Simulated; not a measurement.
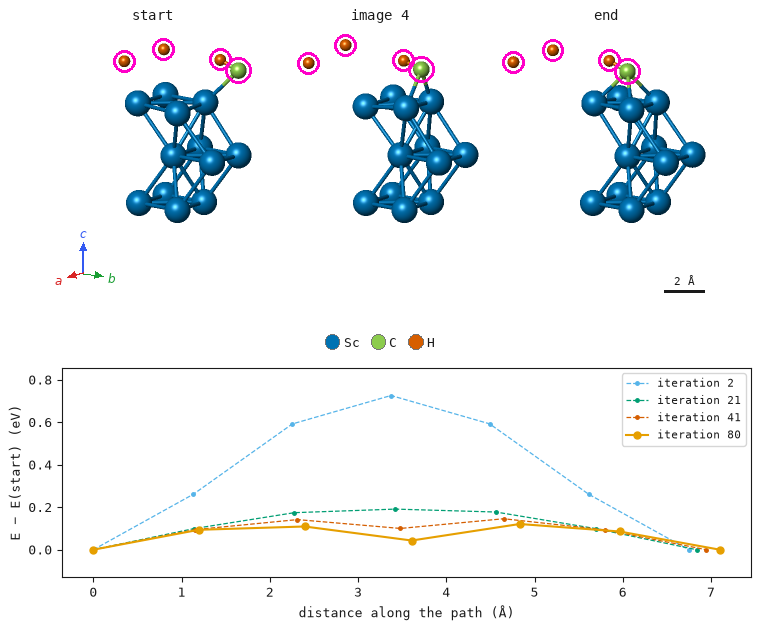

A nudged-elastic-band calculation for CH3 on Sc(0001) (16 atoms in the cell). Images are numbered from 0 (start) to 6 (end). The plot follows the band through its iterations. The picture is a ball-and-stick view of the simulation cell, with the vacuum cut short (origin moved), seen slightly off an axis. The atoms that move most are ringed. Bonds to atoms that aren't drawn are left out.

Computed with an electronic-structure code, DFT PBE, scalar-relativistic, plane waves, PAW.

The input:
```yaml
crystal:
  lattice:
    - [6.62, 0.0, 0.0]
    - [3.31, 5.733088, 0.0]
    - [0.0, 0.0, 17.27614]
  atoms:
    - { symbol: Sc, position: [0.0, 0.0, 0.0578833] }
    - { symbol: Sc, position: [0.5, 0.0, 0.0578833] }
    - { symbol: Sc, position: [0.0, 0.5, 0.0578833] }
    - { symbol: Sc, position: [0.5, 0.5, 0.0578833] }
    - { symbol: Sc, position: [-0.16729624, 0.33458204, 0.20394283] }
    - { symbol: Sc, position: [0.33333818, 0.33332538, 0.20193432] }
    - { symbol: Sc, position: [-0.16727515, 0.83268257, 0.20394139] }
    - { symbol: Sc, position: [0.33459488, 0.83270886, 0.20393296] }
    - { symbol: Sc, position: [2.947e-05, -1.983e-05, 0.34392097] }
    - { symbol: Sc, position: [0.49371411, 0.01272263, 0.35292819] }
    - { symbol: Sc, position: [0.01278124, 0.4935245, 0.35294316] }
    - { symbol: Sc, position: [0.49354963, 0.49370671, 0.35292832] }
    - { symbol: C, position: [0.33343309, 0.33328154, 0.45307324] }
    - { symbol: H, position: [0.15869829, 0.41864432, 0.48148451] }
    - { symbol: H, position: [0.4228957, 0.15847526, 0.48143767] }
    - { symbol: H, position: [0.41886413, 0.42267455, 0.48142608] }
basis:
  ecutwfc: 420.0
kpoints:
  mp_grid: { grid: [3, 3, 1] }
hamiltonian:
  xc: pbe
scf:
  occupations: { method: gaussian, width: 0.05 }
  lower_state_search: "off"
neb:
  images: 5
  f_tol: 0.03
  initial_path: idpp
  max_iterations: 80
  optimiser: lbfgs
  constraints: [{ sites: [0, 1, 2, 3] }]
  final_atoms:
    - { symbol: Sc, position: [0.0, 0.0, 0.0578833] }
    - { symbol: Sc, position: [0.5, 0.0, 0.0578833] }
    - { symbol: Sc, position: [0.0, 0.5, 0.0578833] }
    - { symbol: Sc, position: [0.5, 0.5, 0.0578833] }
    - { symbol: Sc, position: [-0.16540511, 0.33270884, 0.20393296] }
    - { symbol: Sc, position: [0.33272486, 0.33268255, 0.20394139] }
    - { symbol: Sc, position: [-0.16666181, 0.83332536, 0.20193432] }
    - { symbol: Sc, position: [0.33270377, 0.83458202, 0.20394283] }
    - { symbol: Sc, position: [-0.00645036, -0.00629331, 0.35292832] }
    - { symbol: Sc, position: [0.51278125, -0.00647552, 0.35294316] }
    - { symbol: Sc, position: [-0.00628588, 0.51272261, 0.35292819] }
    - { symbol: Sc, position: [0.50002948, 0.49998015, 0.34392097] }
    - { symbol: C, position: [0.8334331, -0.16671848, 0.45307324] }
    - { symbol: H, position: [0.6586983, -0.0813557, 0.48148451] }
    - { symbol: H, position: [0.92289571, -0.34152476, 0.48143767] }
    - { symbol: H, position: [0.91886414, -0.07732547, 0.48142608] }
  order_check: true
```

Command:
```bash
dft run input.yaml --threads 4 --pin off --max-ram 10240MiB --backend cpu --events-out ev --progress --plain --runs-dir out
```

### How did the profile develop, and is the result final?

The result isn't final. The band hadn't converged when the run stopped after 80 iterations. The barrier read from it is provisional, though the highest image hardly moved in the last two iterations. The first iteration put the highest image at 1.028 eV. The barrier is about 0.121 eV in both directions, with image 4 at the top; the ends have the same energy. The profile has 2 maxima (images 2, 4) with a dip at image 3 (+0.043 eV), which on an unconverged band is provisional.

Limits of the set-up: the periodic images lie only 6.6 Å apart, so the values are limited by the cell's size.

The run took 65 min on 4 threads of Arm Neoverse V2, with other jobs on the host, peak memory 3.3 GiB.
